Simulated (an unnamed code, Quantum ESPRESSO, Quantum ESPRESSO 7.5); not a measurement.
# honeycomb GeSe, 1 layer: capacitance across a vacuum gap

How does the Fermi level of honeycomb GeSe, 1 layer move as charge is added against a counter-electrode?

Calculated with Quantum ESPRESSO 7.5; plane-wave DFT, PBE, GBRV ultrasoft pseudopotentials (geometry by the unnamed code with PAW datasets; geometry under PBE).

### Step 1. The starting structure

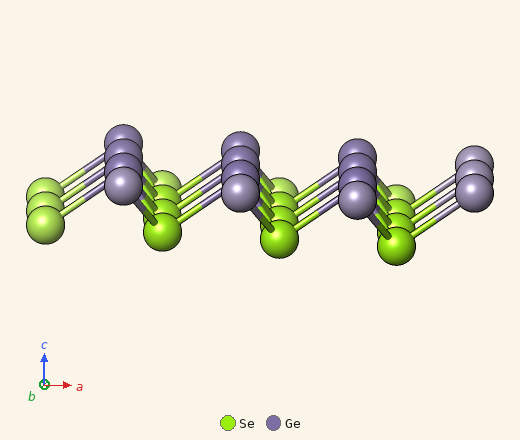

Start, viewed nearly edge on; selenium green, germanium purple. 3×3×1 cells are drawn. Some periodic images of atoms are drawn too.

The cell holds 2 atoms: 1 Se and 1 Ge. Its edges and angles: a = 3.670 Å, b = 3.670 Å, c = 17.450 Å, α = 90.0°, β = 90.0°, γ = 120.0°. It derives from GeSe. Vacuum lies along c.

This sheet is a model structure: its symmetry is held, and its stability is not tested here.

### Step 2. Geometry from the unnamed code

A relaxation in the unnamed code fixes the structure of this slab for the runs on it.

Input file input.yaml:

```yaml
crystal:
  lattice:
    - [3.67, 0.0, 0.0]
    - [-1.835, 3.1783132319, 0.0]
    - [0.0, 0.0, 17.45]
  atoms:
    - { symbol: Se, position: [0.6666666667, 0.3333333333, 0.4584527221] }
    - { symbol: Ge, position: [0.3333333333, 0.6666666667, 0.5415472779] }
kpoints:
  mp_grid: { grid: [12, 12, 1] }
hamiltonian:
  xc: pbe
scf:
  occupations: { method: fermi_dirac, width: 0.05 }
  convergence: { dr2_threshold: 1.0e-08 }
efield:
  axis: 3
  dipole_correction: true
  ramp_position: 0.97
  ramp_width: 0.04
relax:
  f_tol: 0.01
  cell: { fix: [c, alpha, beta] }
output:
  write_potential: true
  write_density: true
  volumetric_format: npy
```

The run is started by

```sh
> dft run input.yaml --threads 4 --pin off --max-ram 8192MiB --backend cpu --events-out ev --progress --plain --runs-dir out
```

Numbers of over 12 decimals in the logs are rounded to 6 here.

The log of the run:

```text
Warning: relax.cell: scf.convergence.dr2_threshold = 1e-8 eV is looser than the 2e-10 eV advised for a relaxation that steers and ends on the stress (1e-10 eV for each atom of the cell: 2). What an SCF threshold leaves in a stress goes as its square root, and in the free energy as the threshold itself, and one threshold admits the most on a small cell: [figures from the program's tests cut] Set scf.convergence.dr2_threshold to 2e-10 eV or tighter. The threshold is an SCF's pass mark: one that does not reach it within its budget of iterations ends unconverged, or closes short of it on a stop that the run arms, and scf.convergence.dr2_threshold's page says what that costs each kind of run
Engine: dft, aarch64-unknown-linux-gnu
Pseudopotentials: kind: paw
Pseudopotential: Se, paw, valence charge 16, recommended cutoff 420 eV (normal), Se.paw
Pseudopotential: Ge, paw, valence charge 14, recommended cutoff 420 eV (normal), Ge.paw
Functional definition: PBE
  parameter kappa = 0.804
  parameter beta = 0.066725
  exchange = pbe_x(kappa = kappa, mu = beta*pi^2/3)
  correlation = pbe_c(beta = beta)
Crystal: 2 atoms, lattice volume = 203.544 Å³
Basis set: ecut = 420 eV, 3983 PW (Γ), exchange–correlation on 50×50×240 points (8 copies of the dense FFT grid, shifted against one another)
Bands: 19, of which v1, the nominal top of the filled ones, is band 15 counted from 1 (14 counted from 0)
Symmetry: 6 space group operations
Space group: P3m1 (ITA 156), of the structure as read, at distance tolerance 5.9e-5 Å
k-points: 19 of 144 (time reversal used)
Non-local potential: Se, projectors of the file, l = 0: 2, l = 1: 2, l = 2: 3, l = 3: 1
Non-local potential: Ge, projectors of the file, l = 0: 2, l = 1: 2, l = 2: 3, l = 3: 1
PAW form: soft (Blöchl's): semilocal exchange-correlation on the pseudo side does not see the compensation charge
PAW one-centre angular grid: Se, 590 points (default); XC on 64 Gauss nodes
PAW one-centre angular grid: Ge, 590 points (default); XC on 64 Gauss nodes
Initial density: superposition of atomic densities (neutral atoms: chi_scale 0, normalization atom), corrected by the library's trained network
Initial wavefunctions: pseudopotential atomic-orbital guess
Functional: x = pbe(κ = 0.804, μ = 0.219515), c = pbe(β = 0.066725)
SCF iter   1: F=—  HF=-9764.436965 eV  |F-HF|=—  |Δ(HF+E_count)|=         —  Δρ=9.96e-4  dr2=5.32e-3  ethr=1.77e-3  p=0.064 e·Å  D=5.70e-2 V/Å  ΔV_dip=-1.00 eV  dr2_dipole=2.27e-3  V_vac-E_F(+/−)=4.26/5.25 eV  ⟨swp⟩=6.9  Hψ=1942  notcnv=0
efield: sawtooth ramp at fractional position 0.9700 (set: `efield.ramp_position`, or a place that a band, a saddle search or an elastic batch's reference lends), width 0.0400; the density the first Hamiltonian is built on has a dipole p = 0.064 e·Å; the dipole correction subtracts the counter field D = 5.70e-2 V/Å, which shifts the + side's vacuum level by -1.00 eV against the − side's; the planar-averaged density in the ramp window peaks in size at 4.7e-5 e/Å³
preconditioner: auto → none  [insulator: Δε(μ)=2.321 eV  Ē_g=9.437 eV  σ=0.050 eV  W_gap=1.00  n_scr=16 (ndim 8)  ℏωp=8.2 eV  f_vac=0.705  D(μ)=0.00/eV (n_scr^D=0)  ε∞_Penn≈1.8]
SCF iter   2: F=—  HF=-9764.440362 eV  |F-HF|=—  |Δ(HF+E_count)|=   3.40e-3  Δρ=1.36e-3  dr2=2.47e-2  ethr=1.77e-5  p=0.028 e·Å  D=2.53e-2 V/Å  ΔV_dip=-0.44 eV  dr2_dipole=4.15e-3  V_vac-E_F(+/−)=4.49/4.93 eV  ⟨swp⟩=3.3  Hψ=784  notcnv=0
SCF iter   3: F=—  HF=-9764.437794 eV  |F-HF|=—  |Δ(HF+E_count)|=   2.57e-3  Δρ=6.31e-4  dr2=4.91e-3  ethr=1.77e-5  p=0.047 e·Å  D=4.20e-2 V/Å  ΔV_dip=-0.73 eV  dr2_dipole=1.68e-3  V_vac-E_F(+/−)=4.34/5.07 eV  ⟨swp⟩=2.8  Hψ=766  notcnv=0
SCF iter   4: F=—  HF=-9764.437322 eV  |F-HF|=—  |Δ(HF+E_count)|=   4.72e-4  Δρ=2.21e-4  dr2=3.31e-4  ethr=1.64e-5  p=0.037 e·Å  D=3.28e-2 V/Å  ΔV_dip=-0.57 eV  dr2_dipole=1.22e-4  V_vac-E_F(+/−)=4.38/4.95 eV  ⟨swp⟩=1.7  Hψ=392  notcnv=0
SCF iter   5: F=—  HF=-9764.437399 eV  |F-HF|=—  |Δ(HF+E_count)|=   7.70e-5  Δρ=5.77e-5  dr2=1.16e-5  ethr=1.10e-6  p=0.033 e·Å  D=2.89e-2 V/Å  ΔV_dip=-0.50 eV  dr2_dipole=3.02e-6  V_vac-E_F(+/−)=4.40/4.90 eV  ⟨swp⟩=2.0  Hψ=435  notcnv=0
SCF iter   6: F=—  HF=-9764.437431 eV  |F-HF|=—  |Δ(HF+E_count)|=   3.18e-5  Δρ=9.31e-6  dr2=1.78e-7  ethr=3.88e-8  p=0.032 e·Å  D=2.82e-2 V/Å  ΔV_dip=-0.49 eV  dr2_dipole=6.58e-10  V_vac-E_F(+/−)=4.40/4.89 eV  ⟨swp⟩=2.0  Hψ=496  notcnv=0
SCF iter   7: F=—  HF=-9764.437438 eV  |F-HF|=—  |Δ(HF+E_count)|=   7.17e-6  Δρ=2.96e-6  dr2=1.68e-8  ethr=5.94e-10  p=0.032 e·Å  D=2.81e-2 V/Å  ΔV_dip=-0.49 eV  dr2_dipole=5.45e-11  V_vac-E_F(+/−)=4.40/4.89 eV  ⟨swp⟩=2.3  Hψ=643  notcnv=0
SCF iter   8: F=-9764.437438 eV  HF=-9764.437438 eV  |F-HF|=2.24e-9  |Δ(HF+E_count)|=   2.97e-8  Δρ=5.59e-7  dr2=7.80e-10  ethr=3.33e-11  p=0.032 e·Å  D=2.81e-2 V/Å  ΔV_dip=-0.49 eV  dr2_dipole=8.30e-14  V_vac-E_F(+/−)=4.40/4.89 eV  ⟨swp⟩=8.2  Hψ=1949  notcnv=0
SCF 1 converged in 8 iterations: F = -9764.437438 eV  dr2 = 7.80e-10
  greatest PAW one-centre occupation: 1.000 electrons in one spin orbital (limit 2), on the Se atom at site 0 (counted from 0), in its partial waves of l = 2
relax step   1: F+E_penalty+E_count = -9764.43743844 eV  Δ(F+E_penalty+E_count) = +0.000e0 eV  max|allowed force component| = 7.666e-2 eV/Å  Δτ_max = 0.0000 Å  P = -0.058 GPa  Ω = 203.544 Å³  fix = [c, alpha, beta]  reactions: c -0.088 GPa  (8 SCF iters, accepted)
Crystal: 2 atoms, lattice volume = 203.865 Å³
Initial density: handed on by an earlier stage of this run
Initial wavefunctions: those handed on with the density
iter 1 solved again at ethr=3.05e-6 eV; its pass at ethr=3.10e-3 eV (dr2=9.16e-4 eV) is discarded
SCF iter   1: F=—  HF=-9764.437491 eV  |F-HF|=—  |Δ(HF+E_count)|=         —  Δρ=3.53e-4  dr2=9.17e-4  ethr=3.05e-6  p=0.032 e·Å  D=2.81e-2 V/Å  ΔV_dip=-0.49 eV  dr2_dipole=1.32e-4  V_vac-E_F(+/−)=4.39/4.88 eV  ⟨swp⟩=1.8  Hψ=1833  notcnv=0
efield: sawtooth ramp at fractional position 0.9700 (set: `efield.ramp_position`, or a place that a band, a saddle search or an elastic batch's reference lends), width 0.0400; the density the first Hamiltonian is built on has a dipole p = 0.032 e·Å; the dipole correction subtracts the counter field D = 2.81e-2 V/Å, which shifts the + side's vacuum level by -0.49 eV against the − side's; the planar-averaged density in the ramp window peaks in size at 1.4e-5 e/Å³
preconditioner: auto → none  [insulator: Δε(μ)=2.293 eV  Ē_g=9.492 eV  σ=0.050 eV  W_gap=1.00  n_scr=16 (ndim 8)  ℏωp=8.2 eV  f_vac=0.705  D(μ)=0.00/eV (n_scr^D=0)  ε∞_Penn≈1.8]
[...]
preconditioner: auto → none  [insulator: Δε(μ)=2.302 eV  Ē_g=9.487 eV  σ=0.050 eV  W_gap=1.00  n_scr=16 (ndim 8)  ℏωp=8.2 eV  f_vac=0.704  D(μ)=0.00/eV (n_scr^D=0)  ε∞_Penn≈1.8]
SCF iter   2: F=—  HF=-9764.437903 eV  |F-HF|=—  |Δ(HF+E_count)|=   1.35e-4  Δρ=2.98e-4  dr2=1.26e-3  ethr=8.69e-7  p=0.034 e·Å  D=3.05e-2 V/Å  ΔV_dip=-0.53 eV  dr2_dipole=3.00e-4  V_vac-E_F(+/−)=4.38/4.91 eV  ⟨swp⟩=2.0  Hψ=497  notcnv=0  recentre
SCF iter   3: F=—  HF=-9764.437721 eV  |F-HF|=—  |Δ(HF+E_count)|=   1.82e-4  Δρ=1.15e-4  dr2=6.85e-5  ethr=8.69e-7  p=0.030 e·Å  D=2.70e-2 V/Å  ΔV_dip=-0.47 eV  dr2_dipole=8.81e-6  V_vac-E_F(+/−)=4.41/4.89 eV  ⟨swp⟩=2.0  Hψ=416  notcnv=0
SCF iter   4: F=—  HF=-9764.437717 eV  |F-HF|=—  |Δ(HF+E_count)|=   4.01e-6  Δρ=3.65e-5  dr2=1.34e-6  ethr=2.28e-7  p=0.031 e·Å  D=2.74e-2 V/Å  ΔV_dip=-0.48 eV  dr2_dipole=1.61e-8  V_vac-E_F(+/−)=4.41/4.89 eV  ⟨swp⟩=2.0  Hψ=417  notcnv=0
SCF iter   5: F=—  HF=-9764.437725 eV  |F-HF|=—  |Δ(HF+E_count)|=   7.87e-6  Δρ=6.42e-6  dr2=5.85e-8  ethr=4.45e-9  p=0.031 e·Å  D=2.73e-2 V/Å  ΔV_dip=-0.48 eV  dr2_dipole=6.82e-10  V_vac-E_F(+/−)=4.41/4.88 eV  ⟨swp⟩=2.0  Hψ=456  notcnv=0
SCF iter   6: F=-9764.437725 eV  HF=-9764.437725 eV  |F-HF|=5.51e-10  |Δ(HF+E_count)|=  1.60e-10  Δρ=1.39e-6  dr2=1.87e-9  ethr=3.33e-11  p=0.031 e·Å  D=2.73e-2 V/Å  ΔV_dip=-0.48 eV  dr2_dipole=3.41e-11  V_vac-E_F(+/−)=4.41/4.88 eV  ⟨swp⟩=8.5  Hψ=2006  notcnv=0
SCF 3 converged in 6 iterations: F = -9764.437725 eV  dr2 = 1.87e-9
relax step   3: F+E_penalty+E_count = -9764.43772519 eV  Δ(F+E_penalty+E_count) = -2.867e-4 eV  max|allowed force component| = 1.213e-3 eV/Å  Δτ_max = 0.0037 Å  P = -0.006 GPa  Ω = 203.569 Å³  energy of the carried Pulay correction = -7.081e-7 eV  fix = [c, alpha, beta]  reactions: c -0.002 GPa  (6 SCF iters, accepted)
Initial wavefunctions: pseudopotential atomic-orbital guess (no wavefunctions were taken with the density)
iter 1 solved again at ethr=1.54e-7 eV; its pass at ethr=3.10e-3 eV (dr2=4.62e-5 eV) is discarded
SCF iter   1: F=—  HF=-9764.436094 eV  |F-HF|=—  |Δ(HF+E_count)|=         —  Δρ=7.52e-5  dr2=2.51e-7  ethr=1.54e-7  p=0.031 e·Å  D=2.73e-2 V/Å  ΔV_dip=-0.48 eV  dr2_dipole=3.14e-9  V_vac-E_F(+/−)=4.41/4.88 eV  ⟨swp⟩=3.6  Hψ=2851  notcnv=0
efield: sawtooth ramp at fractional position 0.9700 (set: `efield.ramp_position`, or a place that a band, a saddle search or an elastic batch's reference lends), width 0.0400; the density the first Hamiltonian is built on has a dipole p = 0.031 e·Å; the dipole correction subtracts the counter field D = 2.73e-2 V/Å, which shifts the + side's vacuum level by -0.48 eV against the − side's; the planar-averaged density in the ramp window peaks in size at 1.5e-5 e/Å³
preconditioner: auto → none  [insulator: Δε(μ)=2.305 eV  Ē_g=9.475 eV  σ=0.050 eV  W_gap=1.00  n_scr=16 (ndim 8)  ℏωp=8.2 eV  f_vac=0.705  D(μ)=0.00/eV (n_scr^D=0)  ε∞_Penn≈1.8]
SCF iter   2: F=—  HF=-9764.437150 eV  |F-HF|=—  |Δ(HF+E_count)|=   1.06e-3  Δρ=3.77e-5  dr2=1.56e-7  ethr=8.36e-10  p=0.031 e·Å  D=2.74e-2 V/Å  ΔV_dip=-0.48 eV  dr2_dipole=2.93e-8  V_vac-E_F(+/−)=4.41/4.89 eV  ⟨swp⟩=3.0  Hψ=643  notcnv=0
SCF iter   3: F=—  HF=-9764.437576 eV  |F-HF|=—  |Δ(HF+E_count)|=   4.26e-4  Δρ=1.76e-5  dr2=9.86e-7  ethr=5.22e-10  p=0.031 e·Å  D=2.72e-2 V/Å  ΔV_dip=-0.48 eV  dr2_dipole=2.19e-7  V_vac-E_F(+/−)=4.41/4.88 eV  ⟨swp⟩=3.5  Hψ=610  notcnv=0  recentre
SCF iter   4: F=—  HF=-9764.437715 eV  |F-HF|=—  |Δ(HF+E_count)|=   1.39e-4  Δρ=2.68e-6  dr2=2.61e-9  ethr=3.33e-11  p=0.031 e·Å  D=2.73e-2 V/Å  ΔV_dip=-0.48 eV  dr2_dipole=4.03e-10  V_vac-E_F(+/−)=4.41/4.88 eV  ⟨swp⟩=9.9  Hψ=2536  notcnv=0
SCF iter   5: F=-9764.437726 eV  HF=-9764.437725 eV  |F-HF|=9.38e-7  |Δ(HF+E_count)|=   9.78e-6  Δρ=5.65e-7  dr2=3.84e-10  ethr=8.71e-12  p=0.031 e·Å  D=2.73e-2 V/Å  ΔV_dip=-0.48 eV  dr2_dipole=4.14e-11  V_vac-E_F(+/−)=4.41/4.88 eV  ⟨swp⟩=8.3  Hψ=2137  notcnv=0
SCF 4 converged in 5 iterations: F = -9764.437726 eV  dr2 = 3.84e-10
relax step   4: F+E_penalty+E_count = -9764.43772583 eV  Δ(F+E_penalty+E_count) = -6.428e-7 eV  max|allowed force component| = 1.194e-3 eV/Å  Δτ_max = 0.0000 Å  P = -0.006 GPa  Ω = 203.569 Å³  fix = [c, alpha, beta]  reactions: c -0.001 GPa  stress off target by 8.95e-3 GPa on what of the cell is left free  SCF on the basis re-selected at this cell (its energy is not comparable with the rows above)  (5 SCF iters)
basis re-selected at this cell: Δ(F+E_penalty+E_count) = -6.428e-7 eV, ΔP = +0.000 GPa vs the last step (what re-selecting the basis moved, of the pressure what is left beyond the Pulay correction that the steps carried, after the strain that the cell walked since its last selection, with what the two solves' SCF thresholds leave and, on support functions, any second-order correction that the steps lacked; it is no m [...]
WARN: The output density's exchange-correlation potential varies sharply where the density is thin. Do not read a vacuum level from v_tot or v_xc, or from such a field of the output density. On a cell that repeats whose density bears no net charge and no dipole along the vacuum's axis use v_es (v_loc + v_h of the components); under efield.dipole_correction with no amplitude use v_es + v_field, which holds any externa [...]
SCF converged after 5 iterations
Free energy (F): -9764.437726 eV
Harris-Foulkes:  -9764.437725 eV  (|F-HF|=9.38e-7)
Internal energy: -9764.437726 eV  (E = F + TS)
E sigma→0 (E₀):  -9764.437726 eV
Fermi energy:    -1.569339 eV
Dipole field:    D = 0.027337 V/Å  (p = 0.030753 e·Å, saw-weighted, corrected)
Work function:   Φ+ = 4.4079 eV   Φ− = 4.8849 eV
Levels:          The Fermi level and band energies are counted from a zero that moves with the ramp; work functions are not
--- Per-component energies (eV) ---
  E_band       = -832.617398
  E_kinetic    = 226.970052
  E_local      = -18737.988096  (includes V_loc(G=0)·N_el)
  E_nonlocal   = -180.816833
  E_hartree    = 9053.334498
  E_xc         = -178.724045
  E_vxc        = -161.057847  (∫ρ·V_xc dr)
  E_paw        = -3926.964493  (= ΣΔE_a)
  E_vpaw       = -86.292360  (= ΣTr[D̂ρ^β])
  E_aug_tail   = -0.000283  (compensation charges beyond the density's cutoff)
  E_efield     = 0.000420  (sawtooth field / dipole correction)
  E_vefield    = -0.102833  (∫n·V_field dr)
  E_ewald      = 3979.751054
  E_smearing   = -0.000000  (= −TS)
  E_closure    = -0.000000  (closes the sum)
  Σ components = -9764.437726   (vs F -9764.437726, Δ=0.00e0)
--- Forces (eV/Å), atoms counted from 1 ---
  atom   1  Se     0.00000000    -0.00000000     0.00119350
  atom   2  Ge     0.00000000    -0.00000000    -0.00119368
  max |Σ_I F_I| component: 1.82e-7 eV/Å
--- Stress (GPa, compression-positive) ---
       -0.008948      -0.000000       0.000000
       -0.000000      -0.008948       0.000000
        0.000000       0.000000      -0.001316
  P = ⅓ Tr σ = -0.0064 GPa (-0.064 kbar)
--- Band table (eV; the first three rows and the last of 19) ---
  k-point 0: bands = [... 11 lower, -9.0563, -2.9779, -2.8317, -2.8317, -0.2530, 1.8531, 1.8531, 2.5567]
  k-point 1: bands = [... 11 lower, -9.0363, -3.5090, -2.9641, -2.8655, 0.1849, 1.6160, 1.9759, 2.6779]
  k-point 2: bands = [... 11 lower, -9.0115, -4.5451, -3.2842, -2.7954, 0.2366, 1.7152, 2.2212, 3.0167]
  k-point 18: bands = [... 11 lower, -9.9203, -6.3632, -4.7691, -3.6471, -0.1686, 1.8472, 2.5385, 5.8141]
--- Relaxed structure (3 steps of the walk, 2 accepted, 1 SCFs on fresh bases) ---
  F+E_penalty+E_count = -9764.43772583 eV   max|allowed force component| = 1.194e-3 eV/Å   (the final SCF, on the basis selected at the relaxed cell)
  cell:  # Å, volume = 203.5693 Å³
    - [3.670228, 0.0, 0]
    - [-1.835114, 3.178511, 0]
    - [0, 0, 17.45]
  atoms:
    - { symbol: Se, position: [0.666667, 0.333333, 0.458667] }
    - { symbol: Ge, position: [0.333333, 0.666667, 0.541333] }
```

Wall time 5.5 s (4 threads of Arm Neoverse V2, shared host); peak memory 0.48 GiB; 19 s of CPU time.

Little changed from the start: no atom moved by 0.005 Å and no cell edge by 0.1 %.

Read from the output:

| Property | Result |
| --- | --- |
| free energy | -9764.4377 eV |
| Fermi energy | -1.569 eV |
| gap by band count | 2.305 eV |
| symmetry operations | 6 |
| dipole along the normal | 0.03075 e·Å |
| vacuum level at the upper face over a Fermi level inside the gap | 4.408 eV |
| vacuum level at the lower face over a Fermi level inside the gap | 4.885 eV |

(Continued in part 2 of 5.)

[Logs are printed without paths, hosts, clocks, repeated set-up lines and the standing remarks that a program may print on its own settings, such as how far it seeks lower states.]

[Hosts, paths, dates, database ids (printed as entryN), source tags and the programs' standing remarks are cut or masked in the printed files.]

[Maps of the electrostatic potential energy from the unnamed code leave out the sawtooth potential of an applied field or a dipole correction, so their vacuum need not be flat; planar profiles and work functions include it.]
